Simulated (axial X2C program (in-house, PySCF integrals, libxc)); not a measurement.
**Run report: AtTa, relativistic diatomic calculation**

System: AtTa, single determinant with Ω = 1.
Method: PBE0, two-component X2C with atomic mean-field Coulomb and Gaunt terms, At dyall-cv3z, Ta dyall-cv3z (cores contracted) (axial X2C program (in-house, PySCF integrals, libxc)).

### Summary

```tsv
quantity	value
outcome	converged
bond length rₑ	2.726 Å
ωₑ	160.7 cm⁻¹
energy at the minimum	−38488.23946 hartree
depth below the fragments	2.24 eV
hardware	2 threads of Arm Neoverse V1, 24 GiB of memory available, shared host
wall time	38 s (CPU time 77 s)
```

### Input
```
{"zs": [85, 73], "q": 0, "bas": ["dyall-cv3z", "dyall-cv3z"], "levels": ["PBE0", "HF", "BHandHLYP", "B3LYP", "TPSSh"], "cc": true, "r0": 2.93, "thr": -1.0, "nmax": 140}
```

The line is the task of a batch: nuclear charges, charge, bases, the levels to run, a first guess of the distance and further settings. This report covers PBE0 with spin-orbit coupling. The log is that of the reference distance 2.738 Å, started from orbitals converged before.

Launched within a batch (the task file carries these settings):
```bash
python <driver script> task.json out
```

### Log
```
two-component X2C + atomic mean field  PBE0
basis functions 333  fitting functions 1724  grid points 5802
iter        total energy     max residual
   1     -38488.239436442     5.08e-06
   2     -38488.239436445     4.58e-06
   3     -38488.239436446     2.65e-06
converged
one-electron -55006.85100561  Coulomb 16097.45347944  exact exchange -182.58497935  xc functional -559.18839453  nuclear repulsion 1199.24930378  atomic mean-field constant -36.31784017
```

### The points of the curve

```
R (Å)    E (hartree)  dipole (D; origin at the first atom, positive when the second is positive)  highest filled (eV)  lowest empty (eV)
2.382  −38488.207406                                                                        1.30                −4.43              −2.12
2.492  −38488.226740                                                                        1.56                −4.53              −2.24
2.574  −38488.234669                                                                        1.78                −4.61              −2.34
2.656  −38488.238559                                                                        2.02                −4.69              −2.44
2.738  −38488.239436                                                                        2.27                −4.78              −2.54
2.834  −38488.237740                                                                        2.58                −4.89              −2.66
2.930  −38488.233988                                                                        2.91                −4.99              −2.78
3.053  −38488.227268                                                                        3.33                −5.13              −2.92
3.204  −38488.217474                                                                        3.84                −5.28              −3.08
3.422  −38488.202320                                                                        4.54                −5.48              −3.29
3.724  −38488.182728                                                                        5.29                −5.66              −3.51
4.107  −38488.161809                                                                        6.17                −5.53              −3.88
```

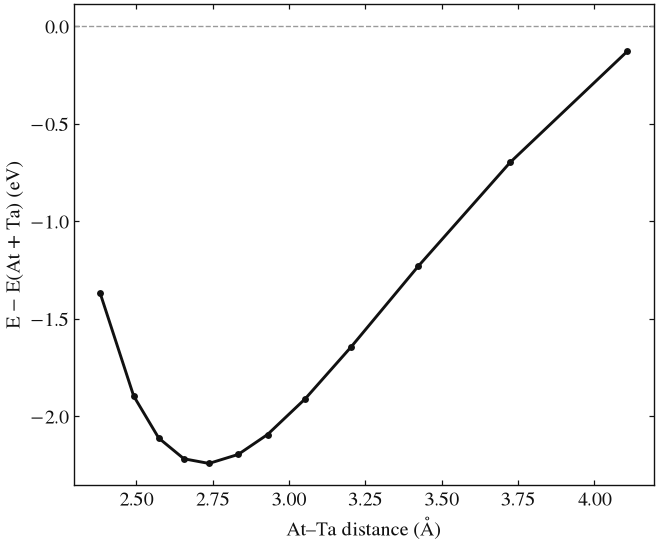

*Energy at 12 bond lengths, for one set of occupations held fixed; the line joins the points.*

A polynomial of degree 6 through 9 points gives rₑ = 2.726 Å, ωₑ = 160.7 cm⁻¹, ωₑxₑ = 0.27 cm⁻¹ and Bₑ = 0.02334 cm⁻¹. The minimum lies 2.24 eV below At + Ta, each computed as one determinant at the same level.

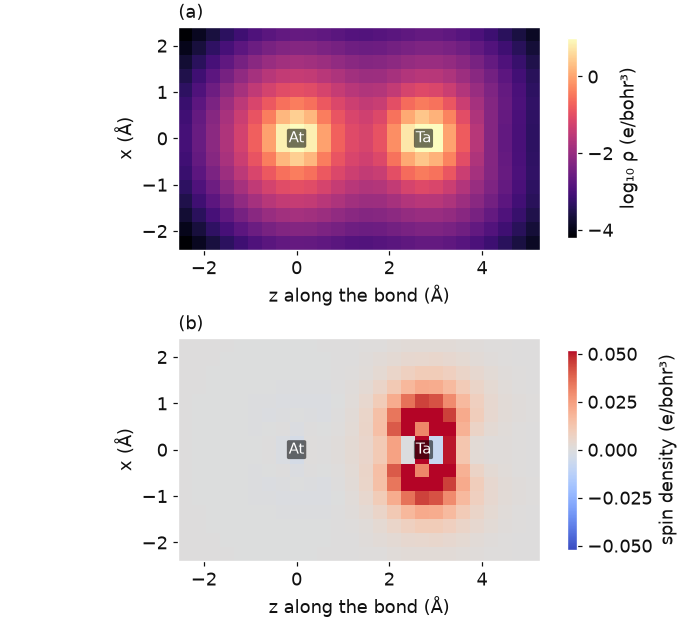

*(a) electron density on a logarithmic scale; (b) spin density, in a plane that holds the axis, at 2.74 Å, on points 0.3 Å apart (one half computed, the other mirrored); the structure near the nuclei is finer than these points.*

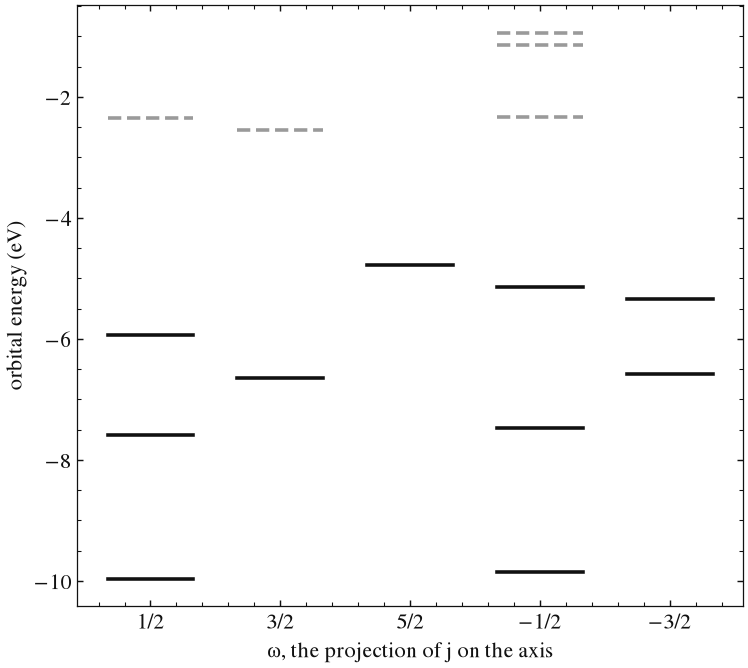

*Orbital energies near the frontier at 2.74 Å, filled (solid) and empty (dashed).*

The highest filled spinor (5/2; 100 % Ta d) lies at −4.78 eV, the lowest empty one (3/2; 76 % Ta d, 10 % Ta p) at −2.54 eV.
